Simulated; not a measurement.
## Single-point calculation of CCl$_{2}$GaN (charge +1)

System: CCl$_{2}$GaN, charge +1, multiplicity 2.
Method: RPA (PBE)/def2-SVP, UKS.

The geometry was optimised with PBE0/def2-SVP.

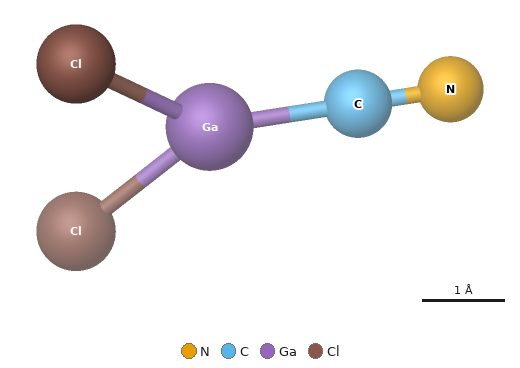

**Figure 1.** The structure (ball-and-stick view, seen at an oblique angle). Sticks mark near contacts. Bond lengths as drawn: Cl–Ga 2.18 Å, C–Ga 1.86 Å and C–N 1.16 Å.

The input
```yaml
crystal:
  periodic: [false, false, false]
  atoms:
    - {symbol: "N", position_ang: [0.990670, -1.435411, 2.087362]}
    - {symbol: C, position_ang: [0.571412, -0.827967, 1.191539]}
    - {symbol: Ga, position_ang: [-0.100828, 0.145803, -0.245017]}
    - {symbol: Cl, position_ang: [-1.592426, -0.020083, -1.829099]}
    - {symbol: Cl, position_ang: [0.181072, 2.064057, -1.246286]}
basis:
  gaussian:
    orbitals: def2-SVP
total_charge: 1
magnetization:
  spin_polarized: true
  initial_magnetization: 1
hamiltonian:
  xc: pbe
correlation:
  method: rpa
  frozen_orbitals: {C: 1, Cl: 5, Ga: 9, "N": 1}
```

Machine: 1 thread of Arm Neoverse V2, 112 GiB of memory available, shared host.

Launch command:
```bash
dft run job.yaml --threads 1 --pin off --max-ram 3480MiB --events-out events.jsonl --progress --plain --runs-dir runs
```

What the program printed
```
Functional definition: PBE
  name "PBE"
  parameter kappa = 0.804
  parameter beta = 0.06672455060314922
  exchange = pbe_x(kappa = kappa, mu = beta*pi^2/3)
  correlation = pbe_c(beta = beta)
926 factors; integrals over basis functions are off by at most 5.6e-4 eV
mean field evaluation 1: about -79895.0802 eV, gradient 4.4e1 eV
mean field evaluation 2: about -79895.0761 eV, gradient 4.4e1 eV
mean field evaluation 4: about -79899.0418 eV, gradient 3.1e1 eV
mean field evaluation 8: about -79903.9498 eV, gradient 4.6e0 eV
mean field evaluation 16: about -79904.0492 eV, gradient 2.2e-3 eV
mean field evaluation 32: about -79903.9999 eV, gradient 9.5e-1 eV
mean field evaluation 64: about -79901.3696 eV, gradient 5.7e0 eV
mean field evaluation 96: about -79886.7804 eV, gradient 3.1e1 eV
mean field -79904.04923444 eV, -2936.4196484557 hartree, gradient 3.1e-6 eV, S^2 0.751790; 9 other end points of the search recorded, 0 dependent functions left out
21 core orbitals not correlated: weight in the atoms' cores, before any rotation towards them, 1.000 or more for the frozen orbitals, at most 0.000 for the correlated occupied ones
reference -79827.27879831 eV, -2933.5983869649 hartree; 18, 17 occupied and 57, 58 virtual orbitals, 926 factors
Total energy: -79857.87143014 eV, -2934.7226454482 hartree
```

Key numbers

```csv
quantity,value
outcome,converged
total energy,−2934.722645 hartree
SCF energy,−2936.419650 hartree
correlation energy,−1.124258 hartree
basis functions,96
⟨S²⟩,0.752
SCF solution under orbital rotations,stable
wall time,22 s
peak memory,0.21 GiB
```
